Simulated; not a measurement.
# STM images of Pt(511)

Constant-current images of Pt(511), simulated with PBE, 22 × 8 k-points in the plane, at a sample bias of −0.5 V and +0.5 V. Heights count from the topmost atom.

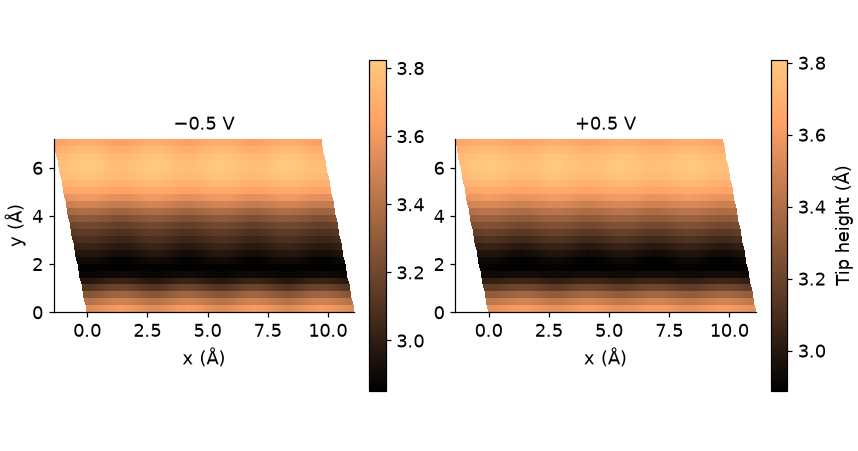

At −0.5 V, where electrons tunnel out of filled states of the sample, the tip stands highest along rows of Pt atoms, the edges of this face's steps, and its height varies by 0.97 Å. At +0.5 V, where electrons tunnel into empty states of the sample, the tip stands highest along rows of Pt atoms, the edges of this face's steps, and its height varies by 0.92 Å. Both polarities show the maximum at the same kind of site. The images rest on the density of states at the tip's centre (Tersoff–Hamann), without a real tip's shape or forces.

Cost of the run (SCF and DOS, PBE, Pt, 11 atoms, k-mesh 22×8×1, cutoff 420 eV): 5.4 min of wall time on 4 threads of Arm Neoverse V1, shared host.
